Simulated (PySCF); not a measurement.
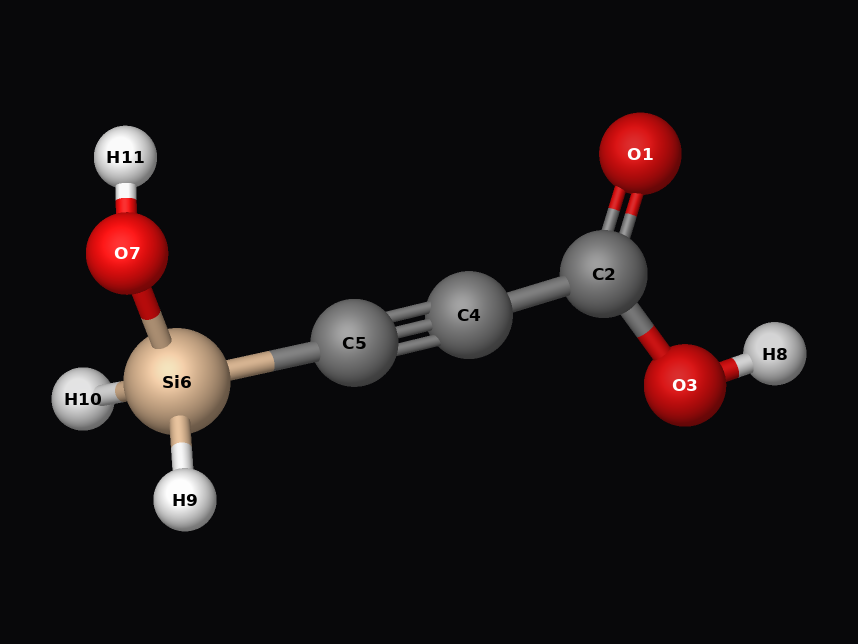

The geometry was computed by an optimisation with GFN2-xTB. No frequency run is at hand to confirm it as a minimum. Properties computed with B3LYP/pcJ-1 indirect spin-spin coupling, non-relativistic, gas phase (PySCF 2.14.0). Isotopes: 13C, 1H, 17O, 29Si.

Give the spin–spin coupling constants of these pairs, with the number of bonds between them: C5/Si6, Si6/H10, Si6/H9, Si6/O7, C4/Si6, C2/Si6.

```json
{"pair": "C5, Si6", "bonds apart": "1", "J (Hz)": "−83.6"}
{"pair": "Si6, H10", "bonds apart": "1", "J (Hz)": "−253.4"}
{"pair": "Si6, H9", "bonds apart": "1", "J (Hz)": "−282.1"}
{"pair": "Si6, O7", "bonds apart": "1", "J (Hz)": "−25.3"}
{"pair": "C4, Si6", "bonds apart": "2", "J (Hz)": "−17.7"}
{"pair": "C2, Si6", "bonds apart": "3", "J (Hz)": "−2.1"}
```

The geometry is semi-empirical. Around Si such bond lengths and angles can be off by a tenth of an ångström or more and by several degrees, and values that hang on the shape move with them.

Run time: the B3LYP/pcJ-1 indirect spin-spin coupling run behind this (11 atoms in its input) took 62 s on one thread of Arm Neoverse N1, with a peak memory of 0.92 GiB. The host was shared with other jobs.
